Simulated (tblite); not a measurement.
Energy and gradient calculation of BSiH5F

BSiH5F, multiplicity 2, computed with GFN1-xTB, R-SCC (tblite 0.8.0).

The geometry comes from this level: GFN2-xTB.

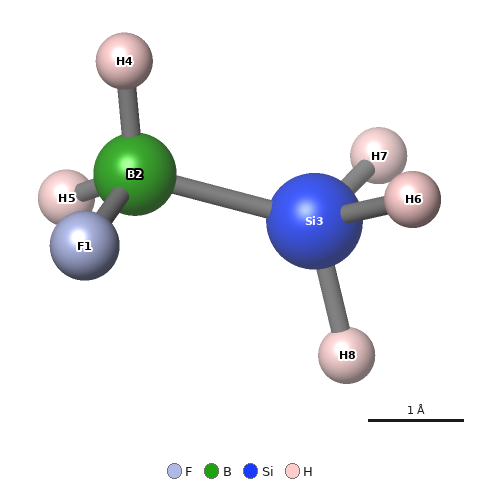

Figure 1. The structure (ball-and-stick view, seen at a tilt; atoms are numbered from 1 in the order of the input). Bond lengths as drawn: B–F 1.46 Å, B–H 1.23 Å, B–Si 1.98 Å and H–Si 1.49 to 1.50 Å.

The input (calc.py)
```python
import json
import numpy as np
from tblite.interface import Calculator

symbols = ["F", "B", "Si", "H", "H", "H", "H", "H"]
numbers = np.array([9, 5, 14, 1, 1, 1, 1, 1])
positions = np.array([  # bohr
    [-3.661307, 0.768325, -1.249033],
    [-0.943899, 0.629260, -1.703399],
    [0.859447, -0.518616, 1.378593],
    [-0.263692, 2.748191, -2.356394],
    [-0.633550, -0.835278, -3.475868],
    [0.706531, 1.017712, 3.739730],
    [3.670528, -0.761503, 1.189942],
    [0.265922, -3.048109, 2.476410],
])

tb = Calculator("GFN1-xTB", numbers, positions, charge=0, uhf=1)
tb.set("accuracy", 0.1)
sp = tb.singlepoint()

print(f"Total energy: {sp.get('energy') * 27.211386:.8f} eV")
eps = np.atleast_2d(sp.get("orbital-energies")) * 27.211386
occ = np.atleast_2d(sp.get("orbital-occupations"))
filled = occ.sum(axis=0) if eps.shape[0] == 1 else occ[0]
homo = np.nonzero(filled > 0.5)[0].max()
print("  MO   occupation   energy/eV")
for i in range(max(0, homo - 4), min(eps.shape[1], homo + 5)):
    print(f"{i + 1:4d} {filled[i]:10.4f} {eps[0, i]:12.4f}")
mu = sp.get("dipole") * 2.541746
print(f"dipole: {np.linalg.norm(mu):.4f} D, components " + " ".join(f"{c:.4f}" for c in mu))
q = sp.get("charges")
g = sp.get("gradient")
print("atom     charge      dE/dx        dE/dy        dE/dz   (Eh/bohr)")
for i, s in enumerate(symbols):
    print(f"{s:<2}{i + 1:<3} {q[i]:9.4f} {g[i, 0]:12.7f} {g[i, 1]:12.7f} {g[i, 2]:12.7f}")
print(f"gradient norm {np.linalg.norm(g):.6f} Eh/bohr")
out = {k: np.asarray(sp.get(k)).tolist() for k in ("energy", "gradient", "charges", "dipole", "orbital-energies", "orbital-occupations")}
out.update(symbols=symbols, positions=(positions * 0.529177210903).tolist())
json.dump(out, open("results.json", "w"))
```

Run on 1 thread of Intel Xeon @ 2.90GHz (Ice Lake), 16 GiB of memory available, shared host.

Launch command:
```bash
python calc.py
```

Log
```
------------------------------------------------------------
  cycle        total energy    energy error   density error
------------------------------------------------------------
      1     -10.97857016439  -1.1033395E+01   4.2940405E-01
      2     -11.03792006228  -5.9349898E-02   2.4855777E-01
      3     -11.03687712817   1.0429341E-03   7.7430678E-02
      4     -11.03756840245  -6.9127428E-04   3.4935058E-02
      5     -11.04015193492  -2.5835325E-03   3.4546966E-03
      6     -11.04016277720  -1.0842276E-05   1.3038817E-03
      7     -11.04016588877  -3.1115702E-06   3.5047916E-04
      8     -11.04016617781  -2.8904345E-07   6.2839386E-05
      9     -11.04016616890   8.9090921E-09   8.2782879E-05
     10     -11.04016617875  -9.8507869E-09   3.6989772E-05
     11     -11.04016618107  -2.3199220E-09   1.2292739E-06
------------------------------------------------------------

 total:                                   0.003 sec
Total energy: -300.41822346 eV
  MO   occupation   energy/eV
   6     2.0000     -13.8402
   7     2.0000     -13.0114
   8     2.0000     -13.0014
   9     2.0000     -12.2086
  10     1.0000     -11.3326
  11     0.0000      -5.6838
  12     0.0000      -5.3347
  13     0.0000      -5.0888
  14     0.0000      -3.9242
dipole: 1.6346 D, components 1.6179 -0.1000 -0.2106
atom     charge      dE/dx        dE/dy        dE/dz   (Eh/bohr)
F 1     -0.3198   -0.0272514    0.0040582   -0.0039536
B 2      0.2864    0.0344473   -0.0124664    0.0288475
Si3      0.3025   -0.0202995    0.0120899   -0.0320985
H 4     -0.0436   -0.0040215    0.0009898   -0.0127732
H 5     -0.0438   -0.0033468    0.0070602   -0.0109817
H 6     -0.0557    0.0057302   -0.0027789    0.0112803
H 7     -0.0707    0.0093313   -0.0038117    0.0091723
H 8     -0.0554    0.0054104   -0.0051411    0.0105067
gradient norm 0.073614 Eh/bohr
```

Summary

```json
{"quantity": "outcome", "value": "converged"}
{"quantity": "total energy", "value": "−11.040166 hartree"}
{"quantity": "basis functions", "value": "27"}
{"quantity": "largest force", "value": "2.398 eV/Å"}
{"quantity": "dipole moment", "value": "1.63 D"}
{"quantity": "peak memory", "value": "0.067 GiB"}
```

Notes

Also noted for this run: no spin polarisation.

Cost: the tblite run behind this (8 atoms in its input) needed 0.18 s of wall time on one thread of Intel Xeon Platinum 8375C (Ice Lake). The machine was shared with other jobs, which can slow a run.
